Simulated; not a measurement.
## Run report: AlNH3F, geometry relaxation

System: AlNH3F.
Method: RKS revPBE/6-31G*.

It belongs to a series of runs on one base structure; here: end point B relaxed. Figures and captions count atoms from 1; the log counts them from 0 in places.

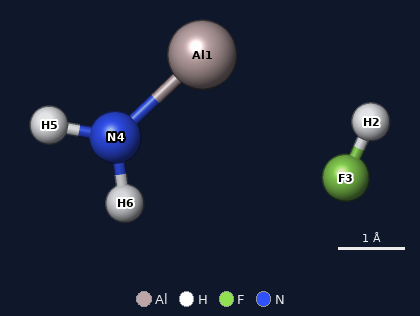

Fig. 1: The input geometry (ball-and-stick view, seen on its broad side; atoms are numbered from 1 in the order of the input). Sticks mark near contacts. Bond lengths as drawn: Al–N 1.83 Å, F–H 0.94 Å and H–N 1.02 to 1.03 Å.

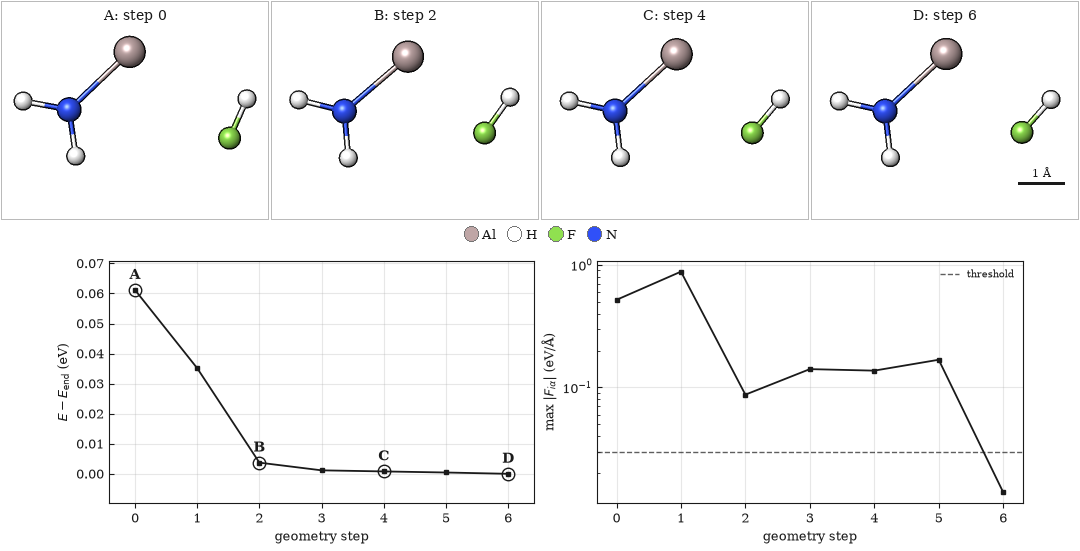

Fig. 2: Frames of the relaxation (ball-and-stick view, seen on its broad side) above the curves, on which the letters mark them (the first geometry is step 0 here and step 1 in the log).

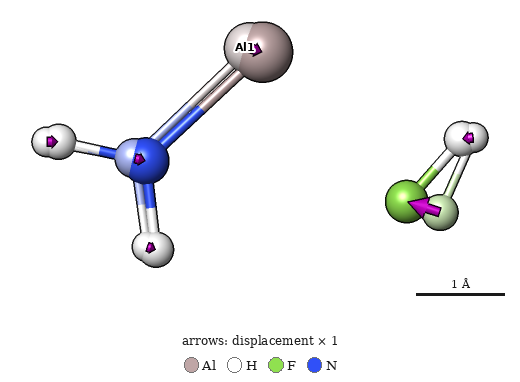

Fig. 3: Start (faint) and end (solid) with the displacements as pink arrows, at true length (ball-and-stick view, seen on its broad side). The two geometries are laid on each other by the best rigid fit. After 6 geometry steps the energy has fallen by 0.061 eV. Largest force component: 0.52 eV/Å at the start, 0.014 eV/Å at the end. The atom that moves furthest after the best rigid fit is F3 (0.40 Å). By element the largest moves are F 0.40 Å, Al 0.15 Å, H 0.14 Å, N 0.13 Å. Among the contacts that change: H2–F3 0.938 → 0.957 Å. (Atoms are counted from 1 in the order of the input.)

These pictures come from the run below.

### Input file
```yaml
crystal:
  periodic: [false, false, false]
  atoms:
    - { symbol: Al, position_ang: [-0.972381, -0.585233, 0.716322] }
    - { symbol: H, position_ang: [1.694665, 0.015694, 1.100061] }
    - { symbol: F, position_ang: [1.690844, 0.422189, 0.254275] }
    - { symbol: "N", position_ang: [-1.640333, -0.06484, -0.903143] }
    - { symbol: H, position_ang: [-2.596952, -0.220622, -1.234146] }
    - { symbol: H, position_ang: [-1.118843, 0.432811, -1.632469] }
basis:
  gaussian: { orbitals: "6-31G*" }
hamiltonian:
  xc: revpbe
relax:
  f_tol: 0.03
  max_steps: 50
```

Run as:
```bash
dft run input.yaml --threads 1 --pin off --max-ram 2048MiB --backend cpu --events-out ev --progress --plain --runs-dir out
```

### What the program printed
```
The last accepted step is kept in [file] (removed where the run ends without a failure and the disk answers)
Engine: dft, aarch64-unknown-linux-gnu
Functional definition: revPBE
  parameter kappa = 1.245
  parameter beta = 0.06672455060314922
  exchange = pbe_x(kappa = kappa, mu = beta*pi^2/3)
  correlation = pbe_c(beta = beta)
648 factors; their error is unknown
mean field evaluation 1: about -10839.0049 eV, gradient 7.1e1 eV
mean field evaluation 2: about -10776.3459 eV, gradient 1.4e2 eV
mean field evaluation 4: about -10848.3418 eV, gradient 1.9e1 eV
mean field evaluation 8: about -10849.0864 eV, gradient 1.9e-1 eV
mean field evaluation 16: about -10849.0643 eV, gradient 2.4e-5 eV
mean field -10849.06428136 eV, -398.6957585801 hartree, gradient 2.4e-5 eV, S^2 0.000000; 0 other end points of the search recorded, 0 dependent functions left out
the calculation of the forces begins
reference -10849.06432275 eV, -398.6957601010 hartree; 16, 16 occupied and 39, 39 virtual orbitals, 648 factors
relax step   1: F+E_penalty+E_count = -10849.06428136 eV  Δ(F+E_penalty+E_count) = +0.000e0 eV  max|allowed force component| = 5.183e-1 eV/Å  Δτ_max = 0.0000 Å  (25 SCF iters, accepted)
these checks for a lower state are left out or cut short: starts, cluster_reference, orbital_swaps, neighbouring_geometries, increment
648 factors; their error is unknown
mean field -10849.09029224 eV, -398.6967144622 hartree, gradient 2.1e-5 eV, S^2 0.000000; 0 other end points of the search recorded, 0 dependent functions left out
the calculation of the forces begins
reference -10849.09033388 eV, -398.6967159926 hartree; 16, 16 occupied and 39, 39 virtual orbitals, 648 factors
relax step   2: F+E_penalty+E_count = -10849.09029224 eV  Δ(F+E_penalty+E_count) = -2.601e-2 eV  max|allowed force component| = 8.805e-1 eV/Å  Δτ_max = 0.1920 Å  (33 SCF iters, accepted)
these checks for a lower state are left out or cut short: starts, cluster_reference, orbital_swaps, neighbouring_geometries, increment
648 factors; their error is unknown
mean field evaluation 32: about -10849.1217 eV, gradient 2.0e-5 eV
mean field -10849.12170557 eV, -398.6978688808 hartree, gradient 2.0e-5 eV, S^2 0.000000; 0 other end points of the search recorded, 0 dependent functions left out
the calculation of the forces begins
reference -10849.12174732 eV, -398.6978704151 hartree; 16, 16 occupied and 39, 39 virtual orbitals, 648 factors
relax step   3: F+E_penalty+E_count = -10849.12170557 eV  Δ(F+E_penalty+E_count) = -3.141e-2 eV  max|allowed force component| = 8.733e-2 eV/Å  Δτ_max = 0.1928 Å  (26 SCF iters, accepted)
these checks for a lower state are left out or cut short: starts, cluster_reference, orbital_swaps, neighbouring_geometries, increment
648 factors; their error is unknown
mean field -10849.12426258 eV, -398.6979628492 hartree, gradient 2.3e-5 eV, S^2 0.000000; 0 other end points of the search recorded, 0 dependent functions left out
the calculation of the forces begins
reference -10849.12430395 eV, -398.6979643696 hartree; 16, 16 occupied and 39, 39 virtual orbitals, 648 factors
relax step   4: F+E_penalty+E_count = -10849.12426258 eV  Δ(F+E_penalty+E_count) = -2.557e-3 eV  max|allowed force component| = 1.411e-1 eV/Å  Δτ_max = 0.0435 Å  (28 SCF iters, accepted)
these checks for a lower state are left out or cut short: starts, cluster_reference, orbital_swaps, neighbouring_geometries, increment
648 factors; their error is unknown
mean field -10849.12462607 eV, -398.6979762074 hartree, gradient 2.6e-5 eV, S^2 0.000000; 0 other end points of the search recorded, 0 dependent functions left out
the calculation of the forces begins
reference -10849.12466727 eV, -398.6979777214 hartree; 16, 16 occupied and 39, 39 virtual orbitals, 648 factors
relax step   5: F+E_penalty+E_count = -10849.12462607 eV  Δ(F+E_penalty+E_count) = -3.635e-4 eV  max|allowed force component| = 1.371e-1 eV/Å  Δτ_max = 0.0238 Å  (28 SCF iters, accepted)
these checks for a lower state are left out or cut short: starts, cluster_reference, orbital_swaps, neighbouring_geometries, increment
648 factors; their error is unknown
mean field -10849.12498185 eV, -398.6979892821 hartree, gradient 2.3e-5 eV, S^2 0.000000; 0 other end points of the search recorded, 0 dependent functions left out
the calculation of the forces begins
reference -10849.12502298 eV, -398.6979907933 hartree; 16, 16 occupied and 39, 39 virtual orbitals, 648 factors
relax step   6: F+E_penalty+E_count = -10849.12498185 eV  Δ(F+E_penalty+E_count) = -3.558e-4 eV  max|allowed force component| = 1.682e-1 eV/Å  Δτ_max = 0.0208 Å  (28 SCF iters, accepted)
these checks for a lower state are left out or cut short: starts, cluster_reference, orbital_swaps, neighbouring_geometries, increment
648 factors; their error is unknown
mean field -10849.12541995 eV, -398.6980053820 hartree, gradient 2.2e-5 eV, S^2 0.000000; 0 other end points of the search recorded, 0 dependent functions left out
the calculation of the forces begins
reference -10849.12546105 eV, -398.6980068922 hartree; 16, 16 occupied and 39, 39 virtual orbitals, 648 factors
relax step   7: F+E_penalty+E_count = -10849.12541995 eV  Δ(F+E_penalty+E_count) = -4.381e-4 eV  max|allowed force component| = 1.398e-2 eV/Å  Δτ_max = 0.0098 Å  (27 SCF iters, accepted)
648 factors; their error is unknown
mean field evaluation 64: about -10775.2457 eV, gradient 1.4e2 eV
mean field -10849.12541995 eV, -398.6980053820 hartree, gradient 2.2e-5 eV, S^2 0.000000; 1 other end points of the search recorded, 0 dependent functions left out
the calculation of the forces begins
reference -10849.12546105 eV, -398.6980068922 hartree; 16, 16 occupied and 39, 39 virtual orbitals, 648 factors
Total energy: -10849.12546105 eV, -398.6980068922 hartree
Atom 0 at    -0.821223    -0.565198     0.744981 Å, force     0.001489    -0.000222    -0.001286 eV/Å
Atom 1 at     1.584357     0.028314     1.028946 Å, force    -0.000507     0.000412    -0.000978 eV/Å
Atom 2 at     1.305013     0.338247     0.167578 Å, force     0.000487     0.000118     0.001804 eV/Å
Atom 3 at    -1.514214    -0.044694    -0.866526 Å, force    -0.013976    -0.004810     0.003565 eV/Å
Atom 4 at    -2.481089    -0.206632    -1.162331 Å, force     0.006055     0.001443     0.002916 eV/Å
Atom 5 at    -1.015844     0.449961    -1.611747 Å, force     0.006451     0.003058    -0.006020 eV/Å
Dipole moment:     0.201849     0.136550    -0.167012 e Å
```

### Trajectory as extended XYZ (Å, eV, eV/Å), 7 frames, from step=1 to step=7
```
6
Properties=species:S:1:pos:R:3:forces:R:3 step=1 energy=-10849.06428
Al   -0.9724   -0.5852    0.7163    0.1275   0.0492  -0.0275
H     1.6947    0.0157    1.1001    0.0213  -0.2411   0.5183
F     1.6908    0.4222    0.2543   -0.1490   0.1915  -0.4919
N    -1.6403   -0.0648   -0.9031    0.0147   0.0255  -0.0463
H    -2.5970   -0.2206   -1.2341   -0.0222  -0.0111   0.0119
H    -1.1188    0.4328   -1.6325    0.0077  -0.0140   0.0356
6
Properties=species:S:1:pos:R:3:forces:R:3 step=2 energy=-10849.09029
Al   -0.8838   -0.5540    0.6980    0.0800  -0.0206   0.0908
H     1.7287    0.0202    1.1234   -0.2943   0.3285  -0.8805
F     1.5067    0.3690    0.2423    0.1452  -0.3523   0.8375
N    -1.6074   -0.0560   -0.9058    0.0413   0.0609  -0.0967
H    -2.5739   -0.2226   -1.2047    0.0427  -0.0061   0.0439
H    -1.1132    0.4434   -1.6524   -0.0150  -0.0104   0.0050
6
Properties=species:S:1:pos:R:3:forces:R:3 step=3 energy=-10849.12171
Al   -0.7692   -0.5323    0.7174   -0.0873  -0.0305   0.0040
H     1.5482   -0.0027    1.0598    0.0314  -0.0080   0.0413
F     1.3598    0.3497    0.1872   -0.0125   0.0265  -0.0671
N    -1.5275   -0.0445   -0.8754    0.0115   0.0283  -0.0530
H    -2.4994   -0.2219   -1.1501    0.0645  -0.0020   0.0521
H    -1.0549    0.4517   -1.6380   -0.0075  -0.0142   0.0227
6
Properties=species:S:1:pos:R:3:forces:R:3 step=4 energy=-10849.12426
Al   -0.7984   -0.5578    0.7372   -0.0215   0.0047  -0.0299
H     1.5520    0.0178    1.0404   -0.0135   0.0559  -0.1354
F     1.3305    0.3458    0.1633    0.0170  -0.0570   0.1411
N    -1.5161   -0.0492   -0.8677   -0.0055   0.0213  -0.0271
H    -2.4866   -0.2061   -1.1562    0.0301  -0.0058   0.0249
H    -1.0243    0.4495   -1.6161   -0.0065  -0.0189   0.0264
6
Properties=species:S:1:pos:R:3:forces:R:3 step=5 energy=-10849.12463
Al   -0.8136   -0.5590    0.7445   -0.0043   0.0074  -0.0073
H     1.5723    0.0141    1.0284   -0.0332   0.0564  -0.1317
F     1.3131    0.3489    0.1656    0.0311  -0.0577   0.1371
N    -1.5201   -0.0324   -0.8589   -0.0029  -0.0166  -0.0459
H    -2.4795   -0.2172   -1.1670    0.0218   0.0128   0.0240
H    -1.0153    0.4456   -1.6118   -0.0124  -0.0023   0.0238
6
Properties=species:S:1:pos:R:3:forces:R:3 step=6 energy=-10849.12498
Al   -0.8197   -0.5710    0.7416   -0.0208   0.0168  -0.0459
H     1.5869    0.0285    1.0294   -0.0038   0.0018  -0.0023
F     1.3023    0.3434    0.1715    0.0038  -0.0028  -0.0003
N    -1.5161   -0.0429   -0.8696    0.0910  -0.0514   0.1682
H    -2.4840   -0.1997   -1.1565   -0.0734   0.0015  -0.0559
H    -1.0123    0.4417   -1.6156    0.0031   0.0341  -0.0638
6
Properties=species:S:1:pos:R:3:forces:R:3 step=7 energy=-10849.12542
Al   -0.8212   -0.5652    0.7450    0.0015  -0.0002  -0.0013
H     1.5844    0.0283    1.0289   -0.0005   0.0004  -0.0010
F     1.3050    0.3382    0.1676    0.0005   0.0001   0.0018
N    -1.5142   -0.0447   -0.8665   -0.0140  -0.0048   0.0036
H    -2.4811   -0.2066   -1.1623    0.0061   0.0014   0.0029
H    -1.0158    0.4500   -1.6117    0.0065   0.0031  -0.0060
```

### Key numbers

| quantity | value |
| --- | --- |
| outcome | converged |
| total energy | −10849.1255 eV |
| mean-field energy | −10849.1255 eV |
| largest force (length of the vector) at the end | 0.015 eV/Å |
| hardware | 1 thread of Arm Neoverse V2, 24 GiB of memory available, shared host |
| wall time | 9 s |
| peak memory | 0.12 GiB |
